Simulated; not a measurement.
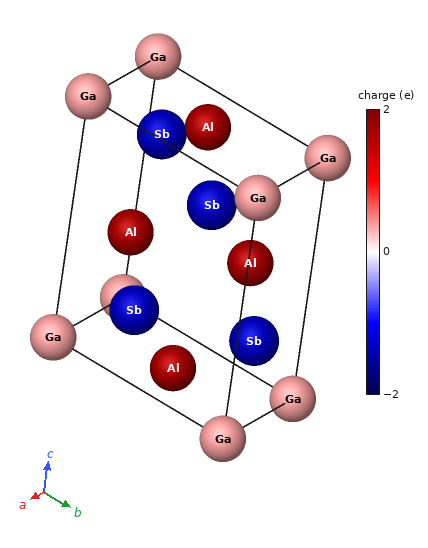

The figure gives a spheres-only picture of the atoms, viewed slightly off an axis. One cell (the run's own, in a reduced setting) is outlined, and atoms on its boundary appear in each equivalent place. The atoms of this Al3GaSb4 cell are coloured by their Bader charge.

Run with DFT PBE, scalar-relativistic, plane waves, PAW and these settings: cutoff 420 eV, k-points about 0.24 Å⁻¹ apart, Gaussian smearing of 0.02 eV, no spin polarisation.

### Summarise the charge transfer.

Most positive: Al; most negative: Sb. Charges: about Al +1.6 e; Ga +0.4 e; Sb -1.3 e.

The structure was taken from a structure type filled with these elements by a generator (whether the compound takes this form wasn't checked). Earlier steps of the study may have refined or changed the cell and positions. It was run through an electronic-structure code as a DFT input.

Timing: the PBE single point behind this (8 atoms in its input) took 6.2 min of wall time on one thread of Intel Xeon Platinum 8259CL (Skylake/Cascade Lake), with a peak memory of 1.3 GiB. The host was shared with other jobs. The program was a development build.
